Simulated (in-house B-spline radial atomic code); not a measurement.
The Ag⁻ ion; electrons: [Kr] 4d10 5s2. All runs are scalar-relativistic, spin-polarised and spherical, computed with an in-house B-spline radial code (spin-free X2C). Hartree-Fock is the average over the configuration. Wanted, and plotted below: the eigenvalue (eV) of the 4p orbital by 5 methods.

The deepest is Hartree-Fock (−69.3) and the shallowest CAM-B3LYP (−57.7), a spread of 11.6 eV. In order (eV): Hartree-Fock (−69.3), BHandHLYP (−60.8), wB97X (−58.7), LC-wPBE (−58.0), CAM-B3LYP (−57.7).

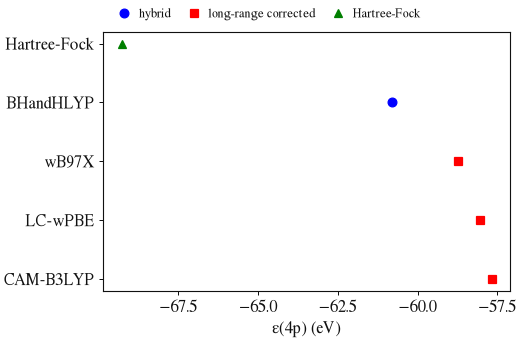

Cost: 5 timed runs behind this needed 0.61 to 1.9 s of wall time each (median 1.6 s), on one thread (processor not recorded).
